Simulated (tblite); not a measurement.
## Run report: BBr2O, geometry relaxation

The run: geometry relaxation of BBr2O, multiplicity 2. Method and program: GFN2-xTB geometry optimisation, gas phase (tblite 0.8.0).

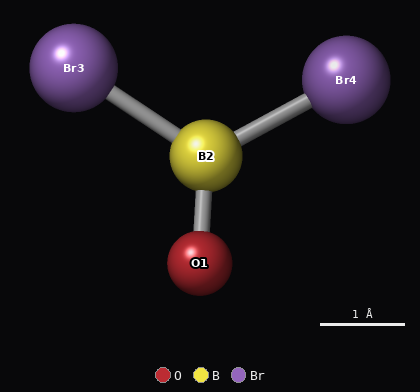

*The starting structure (ball-and-stick view, seen at a tilt; atoms are numbered from 1 in the order of the input).*

Bond lengths as drawn: B–Br 1.91 to 1.93 Å and B–O 1.30 Å.

Input
```
{"job": {"kind": "relax", "xc": "GFN2-xTB", "basis": "xTB"}, "charge": 0, "multiplicity": 2}
O     -0.217200     0.560400    -0.095400
B      1.069000     0.702000     0.028800
Br     1.851400     2.438100    -0.093700
Br     2.240000    -0.790200     0.378800
```

The first line tells a small driver script what to run in tblite; the rest is the geometry in Å.

Launch command:
```bash
OMP_NUM_THREADS=1 python <driver script> task.json out
```

Log
```
step      E/eV     max force
  0    -367.16753    3.892
  1    -367.29402    2.651
  2    -367.33160    0.896
  3    -367.34552    0.638
  4    -367.38142    0.354
  5    -367.38806    0.382
  6    -367.39868    0.483
  7    -367.41890    0.631
  8    -367.45800    0.885
  9    -367.48946    0.874
 10    -367.51205    0.720
 11    -367.53028    0.258
 12    -367.53158    0.145
 13    -367.53228    0.144
 14    -367.53384    0.163
 15    -367.54135    0.932
 16    -367.55077    0.797
 17    -367.56005    2.809
 18    -367.60779    3.961
 19    -367.69571    1.467
 20    -367.70642    0.618
 21    -367.74691    0.467
 22    -367.77319    0.702
 23    -367.80108    0.873
 24    -367.83058    0.360
 25    -367.85134    0.274
 26    -367.85605    0.178
 27    -367.85734    0.243
 28    -367.85892    0.124
 29    -367.85959    0.146
 30    -367.86034    0.165
 31    -367.86093    0.134
 32    -367.86142    0.068
 33    -367.86168    0.042
 34    -367.86179    0.035
 35    -367.86182    0.026
 36    -367.86183    0.010
 37    -367.86183    0.011
 38    -367.86183    0.010
 39    -367.86184    0.007
```

Trajectory as extended XYZ (Å, eV, eV/Å), 40 frames, from step=0 to step=39
```
4
Properties=species:S:1:pos:R:3:forces:R:3 step=0 energy=-367.16753
O    -0.2172    0.5604   -0.0954    3.1710   0.3120   0.2870
B     1.0690    0.7020    0.0288   -3.8330  -0.6050  -0.3040
Br    1.8514    2.4381   -0.0937    0.3740   0.4410  -0.0240
Br    2.2400   -0.7902    0.3788    0.2880  -0.1470   0.0410
4
Properties=species:S:1:pos:R:3:forces:R:3 step=1 energy=-367.29402
O    -0.1719    0.5648   -0.0913   -2.6140  -0.3490  -0.2740
B     1.0143    0.6933    0.0245    1.5590   0.0570   0.2070
Br    1.8567    2.4444   -0.0940    0.5660   0.4460   0.0000
Br    2.2441   -0.7924    0.3794    0.4890  -0.1530   0.0680
4
Properties=species:S:1:pos:R:3:forces:R:3 step=2 energy=-367.33160
O    -0.1941    0.5618   -0.0937    0.0920  -0.0380  -0.0090
B     1.0263    0.6935    0.0262   -0.8740  -0.1930  -0.0340
Br    1.8622    2.4489   -0.0940    0.4290   0.2960   0.0030
Br    2.2488   -0.7939    0.3800    0.3530  -0.0640   0.0400
4
Properties=species:S:1:pos:R:3:forces:R:3 step=3 energy=-367.34552
O    -0.1988    0.5604   -0.0944   -0.0710  -0.0520  -0.0230
B     1.0171    0.6907    0.0262   -0.6220  -0.1420  -0.0160
Br    1.8698    2.4544   -0.0940    0.3850   0.1870   0.0130
Br    2.2551   -0.7953    0.3808    0.3080   0.0060   0.0260
4
Properties=species:S:1:pos:R:3:forces:R:3 step=4 energy=-367.38142
O    -0.2281    0.5527   -0.0989   -0.3480  -0.0510  -0.0430
B     0.9741    0.6778    0.0266    0.0750  -0.0420   0.0310
Br    1.9096    2.4774   -0.0931    0.1900  -0.2080   0.0460
Br    2.2875   -0.7977    0.3840    0.0830   0.3010  -0.0340
4
Properties=species:S:1:pos:R:3:forces:R:3 step=5 energy=-367.38806
O    -0.2414    0.5496   -0.1009   -0.1880  -0.0190  -0.0240
B     0.9599    0.6727    0.0271    0.0500  -0.0590   0.0210
Br    1.9256    2.4815   -0.0921    0.1280  -0.3000   0.0530
Br    2.2992   -0.7935    0.3845    0.0100   0.3780  -0.0510
4
Properties=species:S:1:pos:R:3:forces:R:3 step=6 energy=-367.39868
O    -0.2638    0.5447   -0.1043    0.0480   0.0330   0.0060
B     0.9365    0.6628    0.0281   -0.0160  -0.1080   0.0040
Br    1.9531    2.4810   -0.0893    0.0510  -0.3940   0.0600
Br    2.3174   -0.7782    0.3840   -0.0840   0.4700  -0.0700
4
Properties=species:S:1:pos:R:3:forces:R:3 step=7 energy=-367.41890
O    -0.3019    0.5371   -0.1100    0.3400   0.1000   0.0470
B     0.8963    0.6427    0.0300   -0.0880  -0.2090  -0.0190
Br    2.0023    2.4688   -0.0827   -0.0340  -0.4750   0.0660
Br    2.3466   -0.7383    0.3812   -0.2180   0.5850  -0.0940
4
Properties=species:S:1:pos:R:3:forces:R:3 step=8 energy=-367.45800
O    -0.3884    0.5212   -0.1228    0.7990   0.1560   0.1320
B     0.8044    0.5893    0.0348   -0.0680  -0.3840  -0.0540
Br    2.1186    2.4211   -0.0645   -0.1710  -0.4430   0.0530
Br    2.4086   -0.6213    0.3711   -0.5600   0.6720  -0.1310
4
Properties=species:S:1:pos:R:3:forces:R:3 step=9 energy=-367.48946
O    -0.3961    0.5206   -0.1236    0.8500   0.1510   0.1390
B     0.7977    0.5761    0.0357   -0.1940  -0.3610  -0.0720
Br    2.1341    2.3952   -0.0593   -0.1580  -0.3040   0.0350
Br    2.4075   -0.5817    0.3658   -0.4970   0.5140  -0.1020
4
Properties=species:S:1:pos:R:3:forces:R:3 step=10 energy=-367.51205
O    -0.3537    0.5318   -0.1154    0.1000   0.0920   0.0220
B     0.8411    0.5654    0.0345   -0.6970   0.1160  -0.1360
Br    2.1023    2.3331   -0.0536    0.0620   0.2110  -0.0140
Br    2.3534   -0.5200    0.3531    0.5360  -0.4180   0.1280
4
Properties=species:S:1:pos:R:3:forces:R:3 step=11 energy=-367.53028
O    -0.3800    0.5262   -0.1197   -0.0390   0.1010   0.0120
B     0.8075    0.5618    0.0343    0.1780  -0.1870  -0.0090
Br    2.1305    2.3539   -0.0537   -0.0490   0.0230   0.0000
Br    2.3852   -0.5317    0.3576   -0.0890   0.0630  -0.0030
4
Properties=species:S:1:pos:R:3:forces:R:3 step=12 energy=-367.53158
O    -0.3731    0.5290   -0.1185    0.0240   0.0930   0.0170
B     0.8164    0.5628    0.0338   -0.0030  -0.1420  -0.0290
Br    2.1212    2.3544   -0.0546   -0.0210   0.0260   0.0020
Br    2.3787   -0.5360    0.3578    0.0010   0.0230   0.0100
4
Properties=species:S:1:pos:R:3:forces:R:3 step=13 energy=-367.53228
O    -0.3745    0.5310   -0.1183    0.0380   0.0850   0.0160
B     0.8153    0.5572    0.0332   -0.0570  -0.1280  -0.0310
Br    2.1237    2.3507   -0.0536   -0.0100   0.0730  -0.0040
Br    2.3787   -0.5286    0.3572    0.0300  -0.0300   0.0190
4
Properties=species:S:1:pos:R:3:forces:R:3 step=14 energy=-367.53384
O    -0.3757    0.5363   -0.1175    0.0540   0.0630   0.0120
B     0.8145    0.5466    0.0317   -0.1120  -0.1160  -0.0220
Br    2.1251    2.3509   -0.0530    0.0150   0.1170  -0.0100
Br    2.3793   -0.5236    0.3574    0.0440  -0.0640   0.0210
4
Properties=species:S:1:pos:R:3:forces:R:3 step=15 energy=-367.54135
O    -0.3905    0.5752   -0.1131    0.7300  -0.1620   0.0450
B     0.8000    0.4634    0.0208   -0.9320   0.0000  -0.0110
Br    2.1431    2.3622   -0.0493    0.1630   0.3870  -0.0420
Br    2.3906   -0.4905    0.3602    0.0390  -0.2250   0.0080
4
Properties=species:S:1:pos:R:3:forces:R:3 step=16 energy=-367.55077
O    -0.3930    0.5878   -0.1114    0.6340  -0.2200   0.0160
B     0.7907    0.4338    0.0167   -0.7950  -0.0220   0.0480
Br    2.1500    2.3743   -0.0489    0.2070   0.4390  -0.0450
Br    2.3956   -0.4857    0.3621   -0.0460  -0.1970  -0.0190
4
Properties=species:S:1:pos:R:3:forces:R:3 step=17 energy=-367.56005
O    -0.4093    0.6621   -0.1019    2.4940  -1.2900   0.0840
B     0.7302    0.2445   -0.0050   -2.0820   0.8100   0.1720
Br    2.1987    2.4617   -0.0478    0.2750   0.6630  -0.0640
Br    2.4236   -0.4580    0.3733   -0.6870  -0.1830  -0.1910
4
Properties=species:S:1:pos:R:3:forces:R:3 step=18 energy=-367.60779
O    -0.3686    0.6584   -0.0982   -2.5810   0.7390  -0.3750
B     0.7051    0.2279   -0.0058    3.5780  -1.5170   0.7670
Br    2.1889    2.5666   -0.0613    0.2510   0.4430  -0.0330
Br    2.4178   -0.5427    0.3839   -1.2470   0.3340  -0.3590
4
Properties=species:S:1:pos:R:3:forces:R:3 step=19 energy=-367.69571
O    -0.3183    0.7190   -0.0846    1.0150  -1.0480  -0.1540
B     0.7232    0.1248   -0.0193   -0.3360   0.5000   0.5320
Br    2.1498    2.6730   -0.0737    0.2470   0.3940  -0.0230
Br    2.3886   -0.6066    0.3962   -0.9270   0.1550  -0.3560
4
Properties=species:S:1:pos:R:3:forces:R:3 step=20 energy=-367.70642
O    -0.2803    0.7034   -0.0849   -0.2230  -0.2150  -0.2280
B     0.7962    0.2059   -0.0075   -0.2710  -0.1100   0.3580
Br    2.0854    2.6502   -0.0798    0.3440   0.5130  -0.0280
Br    2.3420   -0.6492    0.3908    0.1500  -0.1880  -0.1020
4
Properties=species:S:1:pos:R:3:forces:R:3 step=21 energy=-367.74691
O    -0.2725    0.7179   -0.0842   -0.0870  -0.3230  -0.2220
B     0.7676    0.1470   -0.0080    0.0680  -0.0590   0.4430
Br    2.1012    2.7202   -0.0848    0.2680   0.3820  -0.0180
Br    2.3469   -0.6748    0.3955   -0.2490   0.0000  -0.2030
4
Properties=species:S:1:pos:R:3:forces:R:3 step=22 energy=-367.77319
O    -0.2463    0.7336   -0.0851    0.2990  -0.6100  -0.1760
B     0.7515    0.0834   -0.0002   -0.1840   0.3560   0.3910
Br    2.1039    2.8203   -0.0944    0.1870   0.2540  -0.0090
Br    2.3341   -0.7270    0.3982   -0.3020   0.0000  -0.2060
4
Properties=species:S:1:pos:R:3:forces:R:3 step=23 energy=-367.80108
O    -0.2298    0.7266   -0.0937   -0.4800  -0.0470  -0.1990
B     0.7419    0.0599    0.0207    0.7520  -0.2030   0.3940
Br    2.1107    2.9043   -0.1032    0.1350   0.1710  -0.0050
Br    2.3204   -0.7806    0.3948   -0.4070   0.0790  -0.1900
4
Properties=species:S:1:pos:R:3:forces:R:3 step=24 energy=-367.83058
O    -0.1807    0.7310   -0.1043   -0.2510  -0.1330  -0.1000
B     0.7501    0.0112    0.0536    0.2970   0.1150   0.1680
Br    2.0948    3.0604   -0.1219    0.0690   0.0990  -0.0030
Br    2.2790   -0.8924    0.3911   -0.1150  -0.0810  -0.0650
4
Properties=species:S:1:pos:R:3:forces:R:3 step=25 energy=-367.85134
O    -0.1296    0.7275   -0.1188   -0.2620   0.0180  -0.0120
B     0.7714   -0.0143    0.0944    0.2740   0.0020  -0.0060
Br    2.0692    3.2276   -0.1437    0.0300   0.0490  -0.0020
Br    2.2322   -1.0306    0.3866   -0.0430  -0.0690   0.0200
4
Properties=species:S:1:pos:R:3:forces:R:3 step=26 energy=-367.85605
O    -0.0945    0.7288   -0.1251   -0.0470  -0.0690   0.0830
B     0.7917   -0.0259    0.1151    0.1290   0.0160  -0.1210
Br    2.0446    3.3302   -0.1580    0.0170   0.0280  -0.0010
Br    2.2014   -1.1228    0.3865   -0.0990   0.0250   0.0390
4
Properties=species:S:1:pos:R:3:forces:R:3 step=27 energy=-367.85734
O    -0.0861    0.7291   -0.1236   -0.1410   0.0540   0.0490
B     0.8031   -0.0203    0.1148    0.1960  -0.1150  -0.0870
Br    2.0331    3.3422   -0.1607    0.0170   0.0280  -0.0010
Br    2.1930   -1.1408    0.3880   -0.0720   0.0330   0.0390
4
Properties=species:S:1:pos:R:3:forces:R:3 step=28 energy=-367.85892
O    -0.0665    0.7345   -0.1191    0.0380  -0.0510   0.0720
B     0.8215   -0.0221    0.1116   -0.0530   0.0220  -0.1100
Br    2.0115    3.3747   -0.1665    0.0150   0.0250  -0.0010
Br    2.1767   -1.1770    0.3925    0.0000   0.0030   0.0390
4
Properties=species:S:1:pos:R:3:forces:R:3 step=29 energy=-367.85959
O    -0.0593    0.7372   -0.1148    0.0700  -0.0650   0.0570
B     0.8284   -0.0232    0.1060   -0.1080   0.0480  -0.0850
Br    2.0027    3.3848   -0.1684    0.0150   0.0250  -0.0010
Br    2.1713   -1.1886    0.3958    0.0230  -0.0080   0.0290
4
Properties=species:S:1:pos:R:3:forces:R:3 step=30 energy=-367.86034
O    -0.0470    0.7405   -0.1092    0.1230  -0.1010   0.0420
B     0.8354   -0.0302    0.0996   -0.1400   0.0680  -0.0490
Br    1.9923    3.4124   -0.1724    0.0120   0.0210  -0.0010
Br    2.1625   -1.2125    0.4005    0.0050   0.0120   0.0080
4
Properties=species:S:1:pos:R:3:forces:R:3 step=31 energy=-367.86093
O    -0.0399    0.7412   -0.1051    0.0980  -0.0890   0.0180
B     0.8359   -0.0388    0.0951   -0.0970   0.0520  -0.0110
Br    1.9896    3.4345   -0.1750    0.0100   0.0170  -0.0010
Br    2.1575   -1.2266    0.4035   -0.0110   0.0200  -0.0070
4
Properties=species:S:1:pos:R:3:forces:R:3 step=32 energy=-367.86142
O    -0.0320    0.7399   -0.1028    0.0440  -0.0520   0.0020
B     0.8341   -0.0505    0.0944   -0.0170   0.0110   0.0130
Br    1.9899    3.4653   -0.1783    0.0070   0.0110   0.0000
Br    2.1512   -1.2444    0.4052   -0.0330   0.0300  -0.0140
4
Properties=species:S:1:pos:R:3:forces:R:3 step=33 energy=-367.86168
O    -0.0257    0.7378   -0.1025   -0.0020  -0.0180  -0.0040
B     0.8327   -0.0596    0.0966    0.0300  -0.0120   0.0150
Br    1.9909    3.4907   -0.1809    0.0050   0.0060   0.0000
Br    2.1453   -1.2587    0.4054   -0.0330   0.0240  -0.0110
4
Properties=species:S:1:pos:R:3:forces:R:3 step=34 energy=-367.86179
O    -0.0190    0.7365   -0.1025   -0.0120  -0.0060  -0.0010
B     0.8340   -0.0659    0.0991    0.0320  -0.0130   0.0060
Br    1.9894    3.5130   -0.1835    0.0030   0.0030   0.0000
Br    2.1388   -1.2734    0.4055   -0.0230   0.0160  -0.0050
4
Properties=species:S:1:pos:R:3:forces:R:3 step=35 energy=-367.86182
O    -0.0156    0.7358   -0.1024   -0.0200   0.0060  -0.0010
B     0.8356   -0.0682    0.1002    0.0240  -0.0110   0.0010
Br    1.9881    3.5229   -0.1847    0.0020   0.0020   0.0000
Br    2.1351   -1.2803    0.4055   -0.0070   0.0030   0.0000
4
Properties=species:S:1:pos:R:3:forces:R:3 step=36 energy=-367.86183
O    -0.0137    0.7358   -0.1022   -0.0090   0.0000   0.0010
B     0.8370   -0.0689    0.1004    0.0100  -0.0030  -0.0010
Br    1.9867    3.5275   -0.1854    0.0020   0.0010   0.0000
Br    2.1333   -1.2842    0.4057   -0.0030   0.0010   0.0010
4
Properties=species:S:1:pos:R:3:forces:R:3 step=37 energy=-367.86183
O    -0.0140    0.7357   -0.1021   -0.0110   0.0030  -0.0010
B     0.8371   -0.0685    0.1002    0.0080  -0.0030  -0.0010
Br    1.9867    3.5264   -0.1853    0.0020   0.0020   0.0000
Br    2.1334   -1.2834    0.4057    0.0010  -0.0020   0.0010
4
Properties=species:S:1:pos:R:3:forces:R:3 step=38 energy=-367.86183
O    -0.0146    0.7356   -0.1021   -0.0100   0.0030  -0.0010
B     0.8371   -0.0681    0.1000    0.0050  -0.0020   0.0000
Br    1.9870    3.5252   -0.1851    0.0020   0.0020   0.0000
Br    2.1337   -1.2826    0.4057    0.0030  -0.0020   0.0010
4
Properties=species:S:1:pos:R:3:forces:R:3 step=39 energy=-367.86184
O    -0.0176    0.7348   -0.1021   -0.0070   0.0010  -0.0020
B     0.8365   -0.0665    0.0993   -0.0020   0.0010   0.0010
Br    1.9891    3.5202   -0.1844    0.0020   0.0020   0.0000
Br    2.1352   -1.2783    0.4057    0.0060  -0.0040   0.0010
```

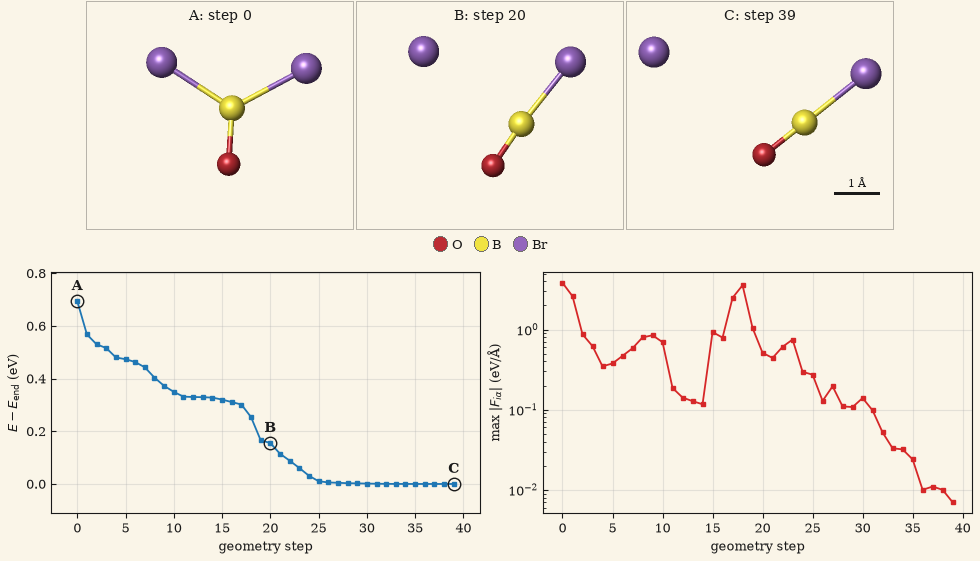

*Frames of the relaxation (ball-and-stick view, seen at a tilt) above the curves, on which the letters mark them (steps are counted from 0).*

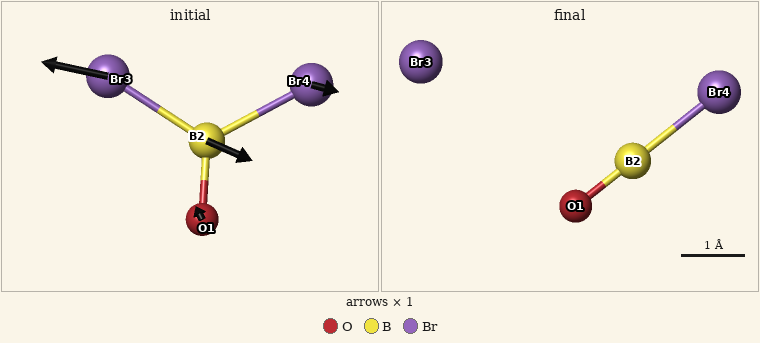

*Before (left) and after (right) the relaxation, at one scale (ball-and-stick view, seen at a tilt). The black arrows give the displacements, at true length.*

The largest move after the best rigid fit is that of Br3, 1.11 Å. Largest moves by element: Br 1.11 Å, B 0.81 Å, O 0.24 Å. Among the contacts that change: B2–Br3 1.908 → 3.778 Å, B2–Br4 1.929 → 1.802 Å, O1–B2 1.300 → 1.188 Å. Bonds break: B2–Br3 (1.91 → 3.78 Å). Among the angles that change: O1–B2–Br4 122.3° → 179.8°. After 39 geometry steps the energy has fallen by 0.694 eV. Largest force component: 3.8 eV/Å at the start, 0.007 eV/Å at the end. (Atoms are counted from 1 in the order of the input.)

Results in brief

```json
{"quantity": "outcome", "value": "converged"}
{"quantity": "total energy", "value": "−367.8618 eV"}
{"quantity": "hardware", "value": "1 CPU thread, shared host"}
{"quantity": "peak memory", "value": "0.61 GiB"}
```

The bonding changed during the run.

Time and hardware: the GFN2-xTB geometry optimisation behind this (4 atoms in its input) took 0.13 s of wall time on one thread of Arm Neoverse V2. The machine was shared with other jobs.
